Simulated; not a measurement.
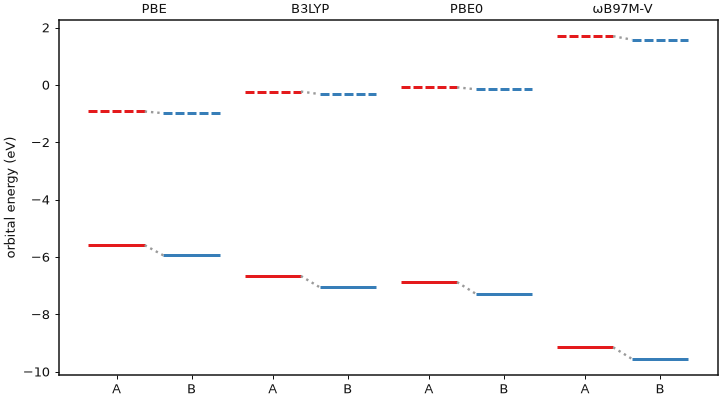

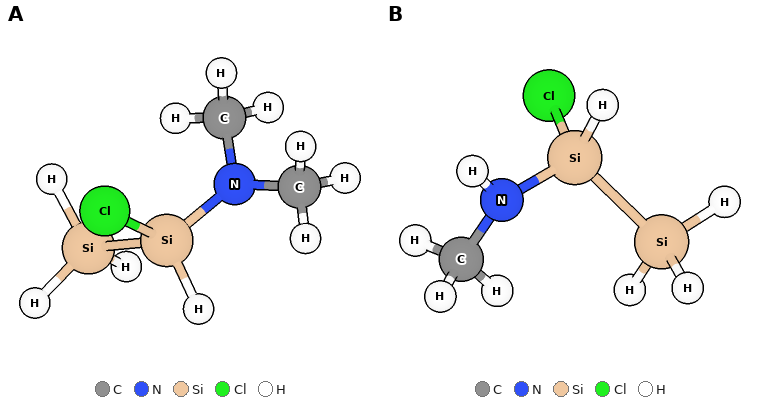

One change: A, C₂H₁₀ClNSi₂ (SMILES CN(C)[Si@H]([SiH3])Cl), becomes B, CH₈ClNSi₂ (SMILES CN[Si@@H]([SiH3])Cl). CH₃ on N is replaced by H. HOMO (solid) and LUMO (dashed) computed in def2-TZVPP at PBE0-D4/def2-TZVP geometries, both minima by their frequencies, gas phase. Empty levels above zero depend strongly on the basis.

Question: What does the change do to HOMO and LUMO?

Answer: PBE: the HOMO falls by 0.36 eV, the LUMO falls by 0.06 eV, and the separation goes from 4.66 to 4.96 eV. B3LYP: the HOMO falls by 0.39 eV, the LUMO falls by 0.09 eV, and the separation goes from 6.43 to 6.73 eV. PBE0: the HOMO falls by 0.41 eV, the LUMO falls by 0.07 eV, and the separation goes from 6.79 to 7.13 eV. ωB97M-V: the HOMO falls by 0.40 eV, the LUMO falls by 0.12 eV, and the separation goes from 10.85 to 11.13 eV.

Question: Do the functionals agree on the effect?

Answer: They agree on the direction for both levels; the HOMO shift lies between −0.41 and −0.36 eV and the LUMO shift between −0.12 and −0.06 eV, while the separations themselves differ by up to 6.2 eV between functionals.

Known limits of this run: one conformer of each flexible molecule.
